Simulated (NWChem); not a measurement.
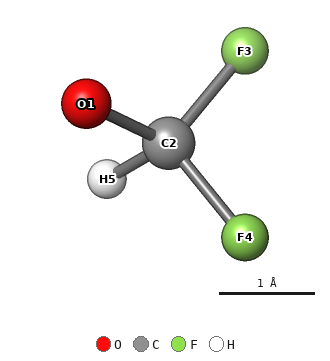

The input geometry (ball-and-stick view, seen at a tilt; atoms are numbered from 1 in the order of the input).

## Energy and gradient calculation of CHF$_{2}$O

CHF$_{2}$O, multiplicity 2, SMILES [O]C(F)F, computed with B3LYP/6-31G*, UKS (NWChem 7.3.0).

The geometry comes from this level: PBE0-D4/def2-TZVP.

**The input**
```python
from ase import Atoms
from ase.calculators.nwchem import NWChem

molecule = Atoms(['O', 'C', 'F', 'F', 'H'], positions=[
    [-0.541600, -0.387700, 1.137900],
    [0.011000, 0.001200, 0.004100],
    [1.102700, -0.708000, -0.342800],
    [-0.825400, -0.034200, -1.051500],
    [0.303300, 1.055000, 0.210800],
])

calc = NWChem(
    label='work',
    theory='dft',
    memory='2200 mb',
    basis='6-31G*',
    basispar='spherical bse',
    dft={'xc': 'b3lyp', 'mult': '2', 'grid': 'xfine', 'convergence': 'energy 1e-08', 'iterations': '100', 'mulliken': None, 'print': 'low'},
)
molecule.calc = calc

forces = molecule.get_forces()
print(f"energy = {molecule.get_potential_energy():.6f} eV")
print("forces (eV/A):")
for s, f in zip(molecule.symbols, forces):
    print(f"{s:2s} {f[0]:10.5f} {f[1]:10.5f} {f[2]:10.5f}")
```

**File work.nwi**
```
title "work"

permanent_dir work

scratch_dir work

start work

geometry units angstrom nocenter noautosym noautoz
  O  -5.4159999999999997e-01 -3.8769999999999999e-01 1.1378999999999999e+00
  C  1.0999999999999999e-02 1.1999999999999999e-03 4.1000000000000003e-03
  F  1.1027000000000000e+00 -7.0799999999999996e-01 -3.4279999999999999e-01
  F  -8.2540000000000002e-01 -3.4200000000000001e-02 -1.0515000000000001e+00
  H  3.0330000000000001e-01 1.0549999999999999e+00 2.1079999999999999e-01
end

memory 2200 mb

basis spherical bse noprint
   * library 6-31G*
end

dft
  xc b3lyp
  mult 2
  grid xfine
  convergence energy 1e-08
  iterations 100
  mulliken
  print low
end

task dft gradient
```

Machine: 1 thread of AMD EPYC (Zen 5), 16 GiB of memory available, shared host.

Launched with:
```bash
export ASE_NWCHEM_COMMAND="nwchem PREFIX.nwi > PREFIX.nwo"
python run.py
```

**The program's output**
```
energy = -8531.444198 eV
forces (eV/A):
O    -0.23994   -0.13277    0.52564
C     0.13154    0.30622   -0.06561
F     0.45339   -0.24899   -0.09822
F    -0.34895    0.03137   -0.39276
H     0.00391    0.04417    0.03101
```

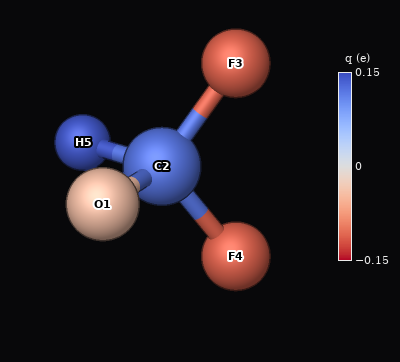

Löwdin charges, as the colour of each atom (ball-and-stick view, seen at a tilt; atoms are numbered from 1 in the order of the input). By element: O −0.04, C +0.12, F −0.11 and H +0.14 e.

**Summary**

- outcome: converged
- total energy: −313.524794 hartree
- largest force: 0.593 eV/Å
- ⟨S²⟩: 0.753
- wall time: 18 s
- peak memory: 0.13 GiB
